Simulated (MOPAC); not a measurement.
Geometry relaxation, with input and output: C3H5FO2Zr (part 1 of 4)

- system: C3H5FO2Zr
- method: PM6, closed shell (MOPAC 23.2.5)

The atoms were displaced at random from an optimised geometry.

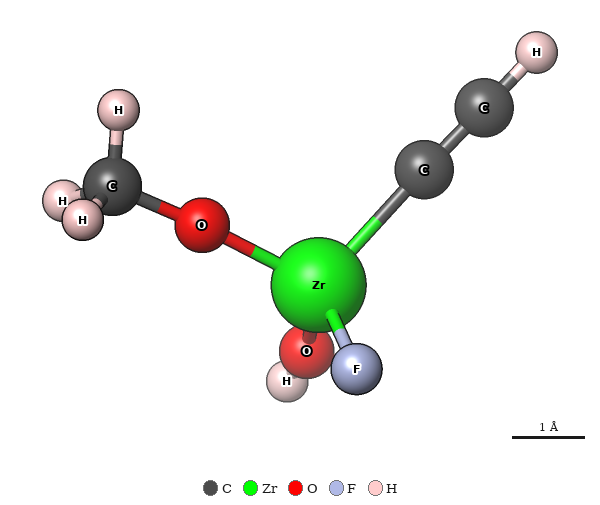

Figure 1. The structure as given in the input (ball-and-stick view, seen at a tilt). Sticks mark near contacts.

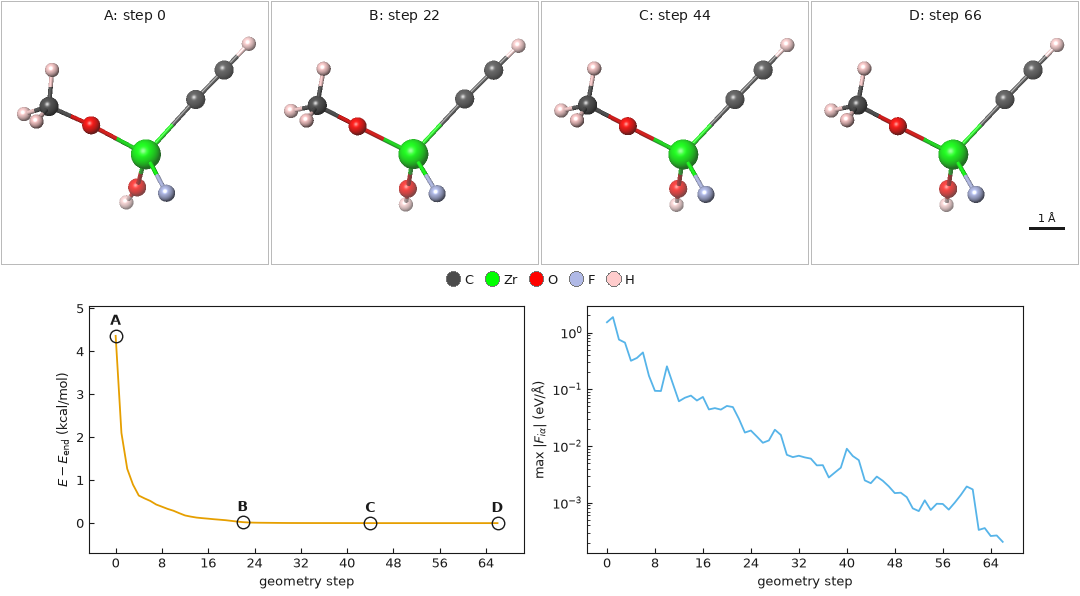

Figure 2. Frames of the relaxation (ball-and-stick view, seen at a tilt) above the curves, on which the letters mark them (steps are counted from 0).

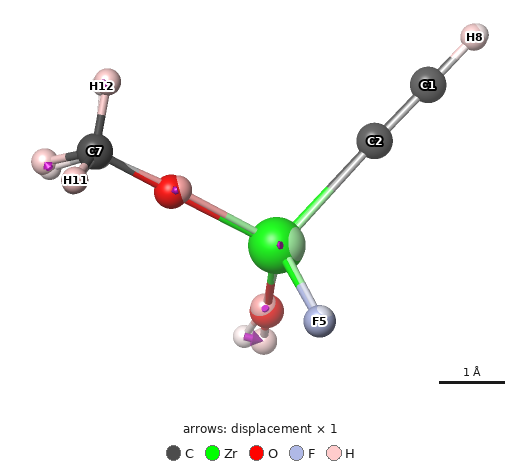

Figure 3. Start (faint) and end (solid) with the displacements as pink arrows, at true length (ball-and-stick view, seen at a tilt). The two geometries are laid on each other by the best rigid fit. Over 66 geometry steps the energy falls by 4.36 kcal/mol. Largest force component: 1.5 eV/Å at the start, 0.00021 eV/Å at the end. The largest move after the best rigid fit is that of H9, 0.31 Å. Largest moves by element: H 0.31 Å, O 0.10 Å, Zr 0.09 Å, C 0.06 Å, F 0.05 Å. Among the contacts that change: O4–H9 0.956 → 0.897 Å, Zr3–F5 1.908 → 1.957 Å, C1–H8 1.075 → 1.032 Å, C2–Zr3 2.207 → 2.241 Å. Among the angles that change: Zr3–O4–H9 168.3° → 178.6°, O4–Zr3–O6 110.6° → 114.2°, Zr3–O6–C7 176.2° → 179.2°. (Atoms are counted from 1 in the order of the input.)

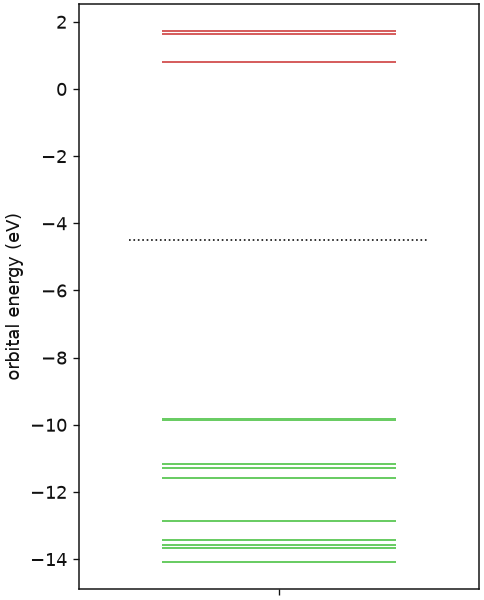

Figure 4. Orbital energies near the frontier; the dotted line parts filled from empty levels, and levels within 0.02 eV of each other stand side by side. Highest filled −9.82 eV, lowest empty 0.81 eV, 10.63 eV apart.

The input and output of the run follow.

The input (run.mop):
```
DISP GNORM=0.01 CYCLES=300 PRECISE EF GRADIENTS PM6 AUX(PRECISION=6) T=10M THREADS=1
C3H5FO2Zr
C#[C][Zr]([OH])([F])[O]C
C -0.254313 1 -3.128110 1 1.214309 1
C -0.278885 1 -1.919633 1 1.114800 1
Zr -0.281594 1 0.285194 1 1.009891 1
O -2.079744 1 0.896173 1 1.054694 1
F 0.731788 1 1.019405 1 2.449551 1
O 0.535058 1 0.737933 1 -0.636749 1
C 1.115637 1 1.162585 1 -1.851031 1
H -0.259945 1 -4.201301 1 1.283919 1
H -2.938256 1 1.289606 1 0.907693 1
H 0.326866 1 1.649561 1 -2.452540 1
H 1.908500 1 1.893896 1 -1.681841 1
H 1.481411 1 0.308554 1 -2.398672 1
```

Command:
```bash
mopac run.mop
```

What the program printed:
```
MOPAC v23.2.5
PM6 CALCULATION RESULTS

 *  PM6        - The PM6 Hamiltonian to be used
 *  PRECISE    - TIGHTER CRITERIA TO BE USED
 *  EF         - USE EF ROUTINE FOR MINIMUM SEARCH
 *  THREADS=1  - MULTI-THREADING NOT USED
 *  CYCLES=    - DO A MAXIMUM OF 300 STEPS
 *  GNORM      - EXIT WHEN GRADIENT NORM DROPS BELOW 0.010
 *  AUX        - OUTPUT AUXILIARY INFORMATION
 *  GRADIENTS  - ALL GRADIENTS TO BE PRINTED
 *  DISP       - PRINT DISPERSION AND HYDROGEN BOND ENERGIES
DISP GNORM=0.01 CYCLES=300 PRECISE EF GRADIENTS PM6 AUX(PRECISION=6) T=10M THREADS=1
 C3H5FO2Zr
 C#[C][Zr]([OH])([F])[O]C
   ATOM   CHEMICAL          X               Y               Z
  NUMBER   SYMBOL      (ANGSTROMS)     (ANGSTROMS)     (ANGSTROMS)

     1       C         -0.25431300  *  -3.12811000  *   1.21430900  *
     2       C         -0.27888500  *  -1.91963300  *   1.11480000  *
     3      Zr         -0.28159400  *   0.28519400  *   1.00989100  *
     4       O         -2.07974400  *   0.89617300  *   1.05469400  *
     5       F          0.73178800  *   1.01940500  *   2.44955100  *
     6       O          0.53505800  *   0.73793300  *  -0.63674900  *
     7       C          1.11563700  *   1.16258500  *  -1.85103100  *
     8       H         -0.25994500  *  -4.20130100  *   1.28391900  *
     9       H         -2.93825600  *   1.28960600  *   0.90769300  *
    10       H          0.32686600  *   1.64956100  *  -2.45254000  *
    11       H          1.90850000  *   1.89389600  *  -1.68184100  *
    12       H          1.48141100  *   0.30855400  *  -2.39867200  *

          CARTESIAN COORDINATES

    NO.       ATOM           X           Y           Z

     1         C         -0.2543     -3.1281      1.2143
     2         C         -0.2789     -1.9196      1.1148
     3        Zr         -0.2816      0.2852      1.0099
     4         O         -2.0797      0.8962      1.0547
     5         F          0.7318      1.0194      2.4496
     6         O          0.5351      0.7379     -0.6367
     7         C          1.1156      1.1626     -1.8510
     8         H         -0.2599     -4.2013      1.2839
     9         H         -2.9383      1.2896      0.9077
    10         H          0.3269      1.6496     -2.4525
    11         H          1.9085      1.8939     -1.6818
    12         H          1.4814      0.3086     -2.3987

           Empirical Formula: C3 H5 O2 Zr F  =    12 atoms

      MOLECULAR POINT GROUP   :   C1

      RHF CALCULATION, NO. OF DOUBLY OCCUPIED LEVELS = 20

          Geometry optimization using EF

          DIAGONAL MATRIX USED AS START HESSIAN

 CYCLE:     1 TIME:   0.008 TIME LEFT: 10.00M  GRAD.:    80.572 HEAT: -228.1434
 CYCLE:     2 TIME:   0.008 TIME LEFT: 10.00M  GRAD.:    66.455 HEAT: -230.4054
 CYCLE:     3 TIME:   0.000 TIME LEFT: 10.00M  GRAD.:    39.151 HEAT: -231.2395
 CYCLE:     4 TIME:   0.008 TIME LEFT: 10.00M  GRAD.:    24.544 HEAT: -231.6088
 CYCLE:     5 TIME:   0.000 TIME LEFT: 10.00M  GRAD.:    14.042 HEAT: -231.8626
 CYCLE:     6 TIME:   0.008 TIME LEFT: 10.00M  GRAD.:    12.779 HEAT: -231.9290
 CYCLE:     7 TIME:   0.008 TIME LEFT: 10.00M  GRAD.:    16.177 HEAT: -231.9889
 CYCLE:     8 TIME:   0.000 TIME LEFT: 10.00M  GRAD.:     7.945 HEAT: -232.0709
 CYCLE:     9 TIME:   0.008 TIME LEFT: 10.00M  GRAD.:     4.893 HEAT: -232.1220
 CYCLE:    10 TIME:   0.000 TIME LEFT: 10.00M  GRAD.:     5.544 HEAT: -232.1739
 CYCLE:    11 TIME:   0.000 TIME LEFT: 10.00M  GRAD.:     7.772 HEAT: -232.2167
 CYCLE:    12 TIME:   0.008 TIME LEFT: 10.00M  GRAD.:     5.069 HEAT: -232.2734
 CYCLE:    13 TIME:   0.000 TIME LEFT: 10.00M  GRAD.:     3.995 HEAT: -232.3261
 CYCLE:    14 TIME:   0.000 TIME LEFT: 10.00M  GRAD.:     4.065 HEAT: -232.3533
 CYCLE:    15 TIME:   0.008 TIME LEFT: 10.00M  GRAD.:     3.580 HEAT: -232.3758
 CYCLE:    16 TIME:   0.000 TIME LEFT: 10.00M  GRAD.:     2.553 HEAT: -232.3893
 CYCLE:    17 TIME:   0.008 TIME LEFT: 10.00M  GRAD.:     2.957 HEAT: -232.4011
 CYCLE:    18 TIME:   0.000 TIME LEFT: 10.00M  GRAD.:     2.568 HEAT: -232.4141
 CYCLE:    19 TIME:   0.000 TIME LEFT: 10.00M  GRAD.:     2.220 HEAT: -232.4251
 CYCLE:    20 TIME:   0.008 TIME LEFT: 10.00M  GRAD.:     2.210 HEAT: -232.4365
 CYCLE:    21 TIME:   0.000 TIME LEFT: 10.00M  GRAD.:     2.484 HEAT: -232.4524
 CYCLE:    22 TIME:   0.008 TIME LEFT: 10.00M  GRAD.:     2.299 HEAT: -232.4687
 CYCLE:    23 TIME:   0.000 TIME LEFT: 10.00M  GRAD.:     1.729 HEAT: -232.4820
 CYCLE:    24 TIME:   0.008 TIME LEFT: 10.00M  GRAD.:     1.262 HEAT: -232.4898
 CYCLE:    25 TIME:   0.000 TIME LEFT: 10.00M  GRAD.:     0.964 HEAT: -232.4938
 CYCLE:    26 TIME:   0.000 TIME LEFT: 10.00M  GRAD.:     0.759 HEAT: -232.4959
 CYCLE:    27 TIME:   0.008 TIME LEFT: 10.00M  GRAD.:     0.591 HEAT: -232.4972
 CYCLE:    28 TIME:   0.000 TIME LEFT: 10.00M  GRAD.:     0.642 HEAT: -232.4983
 CYCLE:    29 TIME:   0.000 TIME LEFT: 10.00M  GRAD.:     0.798 HEAT: -232.4996
 CYCLE:    30 TIME:   0.008 TIME LEFT: 10.00M  GRAD.:     0.656 HEAT: -232.5009
 CYCLE:    31 TIME:   0.000 TIME LEFT: 10.00M  GRAD.:     0.428 HEAT: -232.5017
 CYCLE:    32 TIME:   0.008 TIME LEFT: 10.00M  GRAD.:     0.321 HEAT: -232.5020
 CYCLE:    33 TIME:   0.000 TIME LEFT: 10.00M  GRAD.:     0.328 HEAT: -232.5023
 CYCLE:    34 TIME:   0.008 TIME LEFT: 10.00M  GRAD.:     0.334 HEAT: -232.5025
 CYCLE:    35 TIME:   0.000 TIME LEFT: 10.00M  GRAD.:     0.290 HEAT: -232.5029
 CYCLE:    36 TIME:   0.000 TIME LEFT: 10.00M  GRAD.:     0.209 HEAT: -232.5030
 CYCLE:    37 TIME:   0.008 TIME LEFT: 10.00M  GRAD.:     0.230 HEAT: -232.5031
 CYCLE:    38 TIME:   0.000 TIME LEFT: 10.00M  GRAD.:     0.155 HEAT: -232.5032
 CYCLE:    39 TIME:   0.000 TIME LEFT: 10.00M  GRAD.:     0.155 HEAT: -232.5033
 CYCLE:    40 TIME:   0.008 TIME LEFT: 10.00M  GRAD.:     0.207 HEAT: -232.5034
 CYCLE:    41 TIME:   0.000 TIME LEFT: 10.00M  GRAD.:     0.395 HEAT: -232.5037
 CYCLE:    42 TIME:   0.008 TIME LEFT: 10.00M  GRAD.:     0.320 HEAT: -232.5039
 CYCLE:    43 TIME:   0.000 TIME LEFT: 10.00M  GRAD.:     0.313 HEAT: -232.5041
 CYCLE:    44 TIME:   0.000 TIME LEFT: 10.00M  GRAD.:     0.137 HEAT: -232.5042
 CYCLE:    45 TIME:   0.008 TIME LEFT: 10.00M  GRAD.:     0.113 HEAT: -232.5042
 CYCLE:    46 TIME:   0.000 TIME LEFT: 10.00M  GRAD.:     0.122 HEAT: -232.5043
 CYCLE:    47 TIME:   0.008 TIME LEFT: 10.00M  GRAD.:     0.084 HEAT: -232.5043
 CYCLE:    48 TIME:   0.000 TIME LEFT: 10.00M  GRAD.:     0.069 HEAT: -232.5043
 CYCLE:    49 TIME:   0.000 TIME LEFT: 10.00M  GRAD.:     0.070 HEAT: -232.5043
 CYCLE:    50 TIME:   0.008 TIME LEFT: 10.00M  GRAD.:     0.070 HEAT: -232.5044
 CYCLE:    51 TIME:   0.000 TIME LEFT: 10.00M  GRAD.:     0.057 HEAT: -232.5044
 CYCLE:    52 TIME:   0.000 TIME LEFT: 10.00M  GRAD.:     0.048 HEAT: -232.5044
 CYCLE:    53 TIME:   0.008 TIME LEFT: 10.00M  GRAD.:     0.041 HEAT: -232.5044
 CYCLE:    54 TIME:   0.000 TIME LEFT: 10.00M  GRAD.:     0.044 HEAT: -232.5044
 CYCLE:    55 TIME:   0.008 TIME LEFT: 10.00M  GRAD.:     0.033 HEAT: -232.5044
 CYCLE:    56 TIME:   0.000 TIME LEFT: 10.00M  GRAD.:     0.040 HEAT: -232.5044
 CYCLE:    57 TIME:   0.000 TIME LEFT: 10.00M  GRAD.:     0.037 HEAT: -232.5044
 CYCLE:    58 TIME:   0.008 TIME LEFT: 10.00M  GRAD.:     0.053 HEAT: -232.5044
 CYCLE:    59 TIME:   0.000 TIME LEFT: 10.00M  GRAD.:     0.055 HEAT: -232.5044
 CYCLE:    60 TIME:   0.000 TIME LEFT: 10.00M  GRAD.:     0.053 HEAT: -232.5044
 CYCLE:    61 TIME:   0.008 TIME LEFT: 10.00M  GRAD.:     0.081 HEAT: -232.5045
 CYCLE:    62 TIME:   0.000 TIME LEFT: 10.00M  GRAD.:     0.074 HEAT: -232.5045
 CYCLE:    63 TIME:   0.000 TIME LEFT: 10.00M  GRAD.:     0.021 HEAT: -232.5045
 CYCLE:    64 TIME:   0.008 TIME LEFT: 10.00M  GRAD.:     0.016 HEAT: -232.5045
 CYCLE:    65 TIME:   0.000 TIME LEFT: 10.00M  GRAD.:     0.012 HEAT: -232.5045
 CYCLE:    66 TIME:   0.008 TIME LEFT: 10.00M  GRAD.:     0.013 HEAT: -232.5045
 CYCLE:    67 TIME:   0.000 TIME LEFT: 10.00M  GRAD.:     0.009 HEAT: -232.5045

     GRADIENT =  0.00861 IS LESS THAN CUTOFF =  0.01000

 -------------------------------------------------------------------------------
 DISP GNORM=0.01 CYCLES=300 PRECISE EF GRADIENTS PM6 AUX(PRECISION=6) T=10M THREADS=1
 C3H5FO2Zr
 C#[C][Zr]([OH])([F])[O]C

     GEOMETRY OPTIMISED USING EIGENVECTOR FOLLOWING (EF).
     SCF FIELD WAS ACHIEVED

                              PM6 CALCULATION

          FINAL HEAT OF FORMATION =       -232.50451 KCAL/MOL =    -972.79887 KJ/MOL

          TOTAL ENERGY            =     -35818.58975 KCAL/MOL = ELECTRONIC ENERGY + CORE-CORE REPULSION
          ENERGY OF ATOMS         =      35574.08535 KCAL/MOL
                              SUM =       -244.50440 KCAL/MOL
          DISPERSION ENERGY       =          0.00000 KCAL/MOL
                              SUM =       -244.50440 KCAL/MOL = FINAL HEAT OF FORMATION

     *    WARNING - An energy term is incorrect or missing!

     *    FINAL HEAT OF FORMATION     =   -232.50451 KCAL/MOL
     *    SUM OF CONTRIBUTIONS TO HoF =   -244.50440 KCAL/MOL
     *                     DIFFERENCE =     11.99989 KCAL/MOL

          TOTAL ENERGY            =      -1553.24106 EV
          ELECTRONIC ENERGY       =      -4634.59408 EV
          CORE-CORE REPULSION     =       3081.35302 EV
          COSMO AREA              =        182.85 SQUARE ANGSTROMS
          COSMO VOLUME            =        201.86 CUBIC ANGSTROMS

          GRADIENT NORM           =          0.00861          =       0.00248 PER ATOM
          IONIZATION POTENTIAL    =          9.820040 EV
          HOMO LUMO ENERGIES (EV) =         -9.820  0.806
          NO. OF FILLED LEVELS    =         20
          MOLECULAR WEIGHT        =        183.2897         POINT GROUP:  C1

          MOLECULAR DIMENSIONS (Angstroms)

            Atom       Atom       Distance
            H    11    H     8     7.05096
            H    12    H     9     5.43210
            F     5    H    10     3.94436

          SCF CALCULATIONS        =         72

          WALL-CLOCK TIME         =      0.219 SECONDS
          COMPUTATION TIME        =      0.223 SECONDS

       FINAL  POINT  AND  DERIVATIVES

   PARAMETER     ATOM    TYPE            VALUE        GRADIENT
      1          1  C    CARTESIAN X    -0.263937     -0.001418  KCAL/ANGSTROM
      2          1  C    CARTESIAN Y    -3.136044     -0.000001  KCAL/ANGSTROM
      3          1  C    CARTESIAN Z     1.204467      0.000654  KCAL/ANGSTROM
      4          2  C    CARTESIAN X    -0.280698      0.000323  KCAL/ANGSTROM
      5          2  C    CARTESIAN Y    -1.928550      0.000373  KCAL/ANGSTROM
      6          2  C    CARTESIAN Z     1.113512     -0.002681  KCAL/ANGSTROM
      7          3 Zr    CARTESIAN X    -0.298739     -0.000239  KCAL/ANGSTROM
      8          3 Zr    CARTESIAN Y     0.307536     -0.000216  KCAL/ANGSTROM
      9          3 Zr    CARTESIAN Z     0.969993     -0.000353  KCAL/ANGSTROM
     10          4  O    CARTESIAN X    -2.128401      0.000165  KCAL/ANGSTROM
     11          4  O    CARTESIAN Y     0.883613      0.000749  KCAL/ANGSTROM
     12          4  O    CARTESIAN Z     1.125769      0.000938  KCAL/ANGSTROM
     13          5  F    CARTESIAN X     0.728534      0.000394  KCAL/ANGSTROM
     14          5  F    CARTESIAN Y     1.026214     -0.001816  KCAL/ANGSTROM
     15          5  F    CARTESIAN Z     2.472432     -0.000036  KCAL/ANGSTROM
     16          6  O    CARTESIAN X     0.540798     -0.000627  KCAL/ANGSTROM
     17          6  O    CARTESIAN Y     0.798036      0.000892  KCAL/ANGSTROM
     18          6  O    CARTESIAN Z    -0.677483      0.000291  KCAL/ANGSTROM
     19          7  C    CARTESIAN X     1.165188     -0.000317  KCAL/ANGSTROM
     20          7  C    CARTESIAN Y     1.139686     -0.000370  KCAL/ANGSTROM
     21          7  C    CARTESIAN Z    -1.878919     -0.000126  KCAL/ANGSTROM
     22          8  H    CARTESIAN X    -0.248578      0.000759  KCAL/ANGSTROM
     23          8  H    CARTESIAN Y    -4.164412      0.000049  KCAL/ANGSTROM
     24          8  H    CARTESIAN Z     1.284098     -0.000179  KCAL/ANGSTROM
     25          9  H    CARTESIAN X    -2.985434      0.000531  KCAL/ANGSTROM
     26          9  H    CARTESIAN Y     1.135178      0.001597  KCAL/ANGSTROM
     27          9  H    CARTESIAN Z     1.212565      0.000581  KCAL/ANGSTROM
     28         10  H    CARTESIAN X     0.423966     -0.000992  KCAL/ANGSTROM
     29         10  H    CARTESIAN Y     1.612818     -0.003529  KCAL/ANGSTROM
     30         10  H    CARTESIAN Z    -2.539069     -0.000402  KCAL/ANGSTROM
     31         11  H    CARTESIAN X     1.985953     -0.003338  KCAL/ANGSTROM
     32         11  H    CARTESIAN Y     1.839163      0.002171  KCAL/ANGSTROM
     33         11  H    CARTESIAN Z    -1.662073      0.000037  KCAL/ANGSTROM
     34         12  H    CARTESIAN X     1.559318      0.004760  KCAL/ANGSTROM
     35         12  H    CARTESIAN Y     0.223259      0.000100  KCAL/ANGSTROM
     36         12  H    CARTESIAN Z    -2.342930      0.001276  KCAL/ANGSTROM

   ATOM   CHEMICAL          X               Y               Z
  NUMBER   SYMBOL      (ANGSTROMS)     (ANGSTROMS)     (ANGSTROMS)

     1       C         -0.26393685  *  -3.13604440  *   1.20446730  *
     2       C         -0.28069781  *  -1.92854971  *   1.11351194  *
     3      Zr         -0.29873896  *   0.30753553  *   0.96999306  *
     4       O         -2.12840055  *   0.88361322  *   1.12576888  *
     5       F          0.72853376  *   1.02621403  *   2.47243194  *
     6       O          0.54079836  *   0.79803624  *  -0.67748309  *
     7       C          1.16518778  *   1.13968632  *  -1.87891857  *
     8       H         -0.24857771  *  -4.16441244  *   1.28409811  *
     9       H         -2.98543434  *   1.13517777  *   1.21256530  *
    10       H          0.42396646  *   1.61281794  *  -2.53906877  *
    11       H          1.98595349  *   1.83916316  *  -1.66207304  *
    12       H          1.55931822  *   0.22325922  *  -2.34293033  *

                             CARTESIAN COORDINATES

   1    C       -0.263936853    -3.136044405     1.204467303
   2    C       -0.280697809    -1.928549713     1.113511939
   3   Zr       -0.298738959     0.307535532     0.969993062
   4    O       -2.128400547     0.883613223     1.125768881
   5    F        0.728533764     1.026214030     2.472431939
   6    O        0.540798360     0.798036243    -0.677483093
   7    C        1.165187781     1.139686324    -1.878918572
   8    H       -0.248577715    -4.164412444     1.284098111
   9    H       -2.985434336     1.135177766     1.212565296
  10    H        0.423966459     1.612817942    -2.539068769
  11    H        1.985953487     1.839163162    -1.662073039
  12    H        1.559318217     0.223259216    -2.342930328

           Empirical Formula: C3 H5 O2 Zr F  =    12 atoms

      MOLECULAR POINT GROUP   :   C1

                  EIGENVALUES
 -37.80429 -29.98874 -29.22254 -24.75367 -24.37547 -18.54339 -17.32384 -16.79488
 -16.12560 -16.06421 -14.09744 -13.68027 -13.57626 -13.43457 -12.87034 -11.59386
 -11.28775 -11.15970  -9.86515  -9.82004   0.80640   1.63240   1.71520   2.78744
   2.84508   2.99144   3.13527   4.00203   4.03308   5.25042   5.27067   5.28610
   5.55491   6.00584   6.78132   7.31770   7.44951   8.77956

              NET ATOMIC CHARGES AND DIPOLE CONTRIBUTIONS
```
